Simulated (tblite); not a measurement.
```xyz
15
charge 0, multiplicity 1
Si   -2.8373    0.6498   -0.3871
O    -1.6297   -0.3677    0.0356
C    -0.2870   -0.3052   -0.0696
C     0.3766    0.7894   -0.6155
O     1.6373    0.8710   -0.7259
Al    2.9776   -0.2778   -0.2715
O     1.7240   -1.4534    0.3445
C     0.4609   -1.3924    0.3914
H    -3.9491   -0.1720    0.0540
H    -2.8181    0.9043   -1.8282
H    -2.7182    1.9235    0.3244
H    -0.2255    1.6345   -0.9727
H     3.6121   -0.8476   -1.5538
H     3.7548    0.2950    0.9278
H    -0.0829   -2.2433    0.8191
```

Work out the structure from the coordinates.

It has 15 atoms: 3 carbon, 7 hydrogen, 1 aluminium, 3 oxygen and 1 silicon (C₃H₇AlO₃Si). As SMILES it reads `[SiH3]OC1=C[O][AlH2-][O+]=C1`. Among its groups: alkene, Si–H bond, Si–O bond. This geometry has Cs symmetry. Coordination, clear cases only: 1 Si tetrahedral; 3 O bent; 3 C trigonal planar.

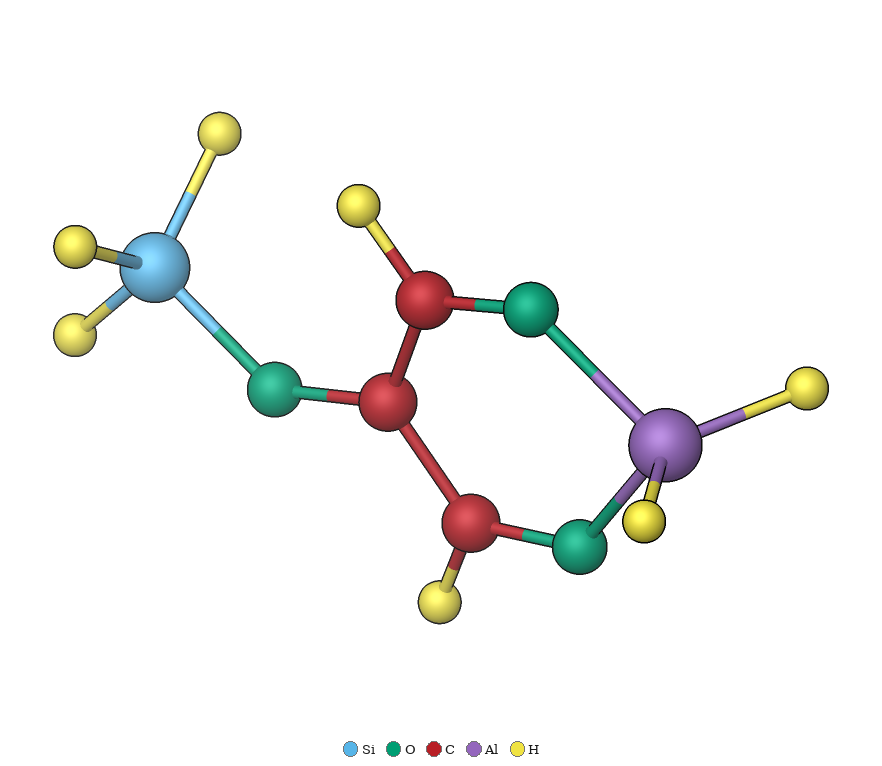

Source: calculation with tblite.

Cost: the GFN2-xTB harmonic vibrations run behind this (15 atoms in its input) took 0.56 s on one thread of Arm Neoverse V1, with a peak memory of 0.18 GiB. The host was shared with other jobs.
